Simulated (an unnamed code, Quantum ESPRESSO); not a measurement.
# In2Se2, 1 layer, rectangular cell: the gap along the path at a withheld member of a series

How the rows were computed: Quantum ESPRESSO 7.5, PBE, GBRV ultrasoft. Cell and atoms are first relaxed; each strained cell is then held, the other axis too, and the atoms relax in it. A periodic run with 15 Å of vacuum in the starting cell gives the vacuum levels, and bands follow along a path. The series steps strain along the first axis.

| strain along the first axis | gap along the path (eV) |
| --- | --- |
| -4 % | 1.700 |
| -3 % | 1.629 |
| -2 % | 1.555 |
| -1 % | 1.477 |
| 1 % | 1.314 |
| 2 % | 1.228 |
| 3 % | 1.141 |
| 4 % | 1.058 |

One more run was made and is withheld. What is the gap along the path at 0 %?

**Fit.** The rows at -1 % and 1 % give a slope of (1.314 − (1.477))/(1 − (−1)) = −0.0815, so a straight line gives 1.396 eV. A parabola through these and the row at -2 % gives 1.397 eV.

What the calculation gave: 1.397 eV. The line misses by −0.001 and the parabola by 0.000 eV. Both misses are under 5 % of the step from the nearer row.

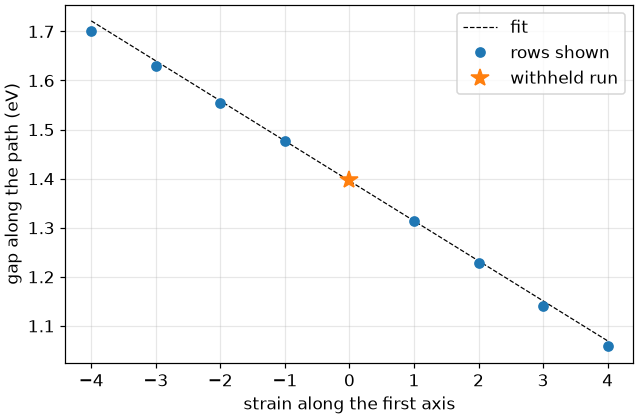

The rows shown, the fit and the withheld run.

**Limits.** Semilocal gaps are too small; the 1×1 cell can't ripple over many cells under compression as a free sheet would. No spin-orbit coupling.

Wall times in the study that this comes from, which may hold more runs than are used here (PBE, InSe, 8 atoms), all on 4 MPI ranks of Arm Neoverse V2, shared host:

| program | run | k-mesh | cutoff | runs | wall time |
| --- | --- | --- | --- | --- | --- |
| Quantum ESPRESSO's pw.x | relaxation of atoms | 8×4×1 | 50 Ry | 9 | 2.1 to 19 min each |
| Quantum ESPRESSO's pw.x | SCF | 8×4×1 | 40 Ry | 9 | 75 s to 1.7 min each |
| Quantum ESPRESSO's pp.x | post-processing | – | – | 9 | 1.2 to 1.3 s each |
| Quantum ESPRESSO's pw.x | bands at fixed density | – | 40 Ry | 9 | 3.7 to 4.2 min each |

Each time is that of one step. Some steps read the files of earlier runs, which need not all be listed here.
